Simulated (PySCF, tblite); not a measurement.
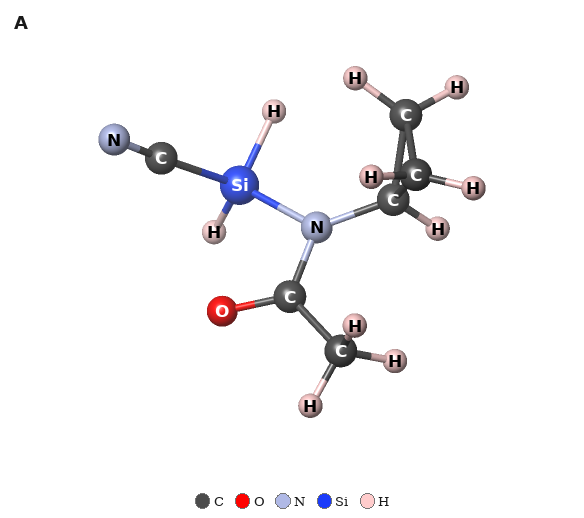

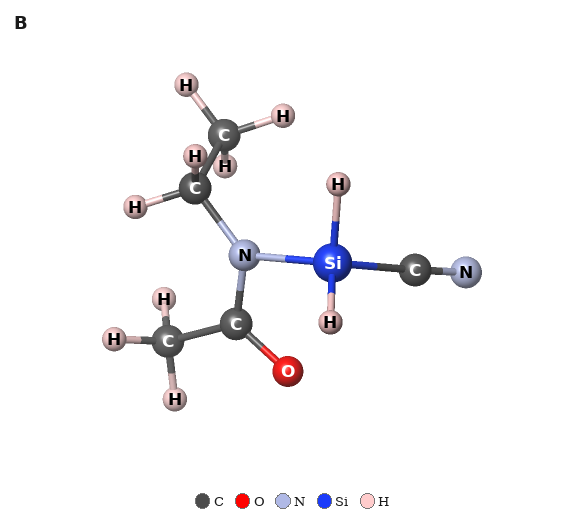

Two related species, optimised with GFN2-xTB; properties computed with PySCF 2.14.0. Both: charge 0, singlet.

Question. Identify both.

Answer. A is C6H10N2OSi (CC(=O)N([SiH2]C#N)C1CC1), B is C5H10N2OSi (CCN([SiH2]C#N)C(C)=O).

Compare them. With PBE0/pcSseg-1: dipole moment (D), HOMO–LUMO gap (eV), HOMO energy (Kohn–Sham orbital) (eV), shielding of Si (ppm), Hirshfeld charge of Si (e), IAO charge of Si (e). With GFN2-xTB: mean Si–C length (Å), mean Si–H length (Å), mean Si–N length (Å).

| quantity | A | B |
| --- | --- | --- |
| dipole moment (D) | 6.46 | 6.40 |
| HOMO–LUMO gap (eV) | 7.53 | 7.55 |
| HOMO energy (Kohn–Sham orbital) (eV) | −7.91 | −7.97 |
| shielding of Si (ppm) | 430.6 | 432.0 |
| Hirshfeld charge of Si (e) | 0.40 | 0.40 |
| IAO charge of Si (e) | 0.89 | 0.89 |
| mean Si–C length (Å) | 1.865 | 1.864 |
| mean Si–H length (Å) | 1.460 | 1.462 |
| mean Si–N length (Å) | 1.775 | 1.774 |

Each is one conformer, and GFN2-xTB frequency runs at these geometries show minima.

The geometry is semi-empirical. Around Si such bond lengths and angles can be off by a tenth of an ångström or more and by several degrees, and values that hang on the shape move with them.

Wall-clock times with 19 to 20 atoms in the input: PBE0/pcSseg-1 NMR shielding in PySCF (2 runs), 93 s to 1.9 min each. They ran on one thread of Arm Neoverse N1. Each time covers all that its run computed. The hosts were shared with other jobs, which can slow a run.
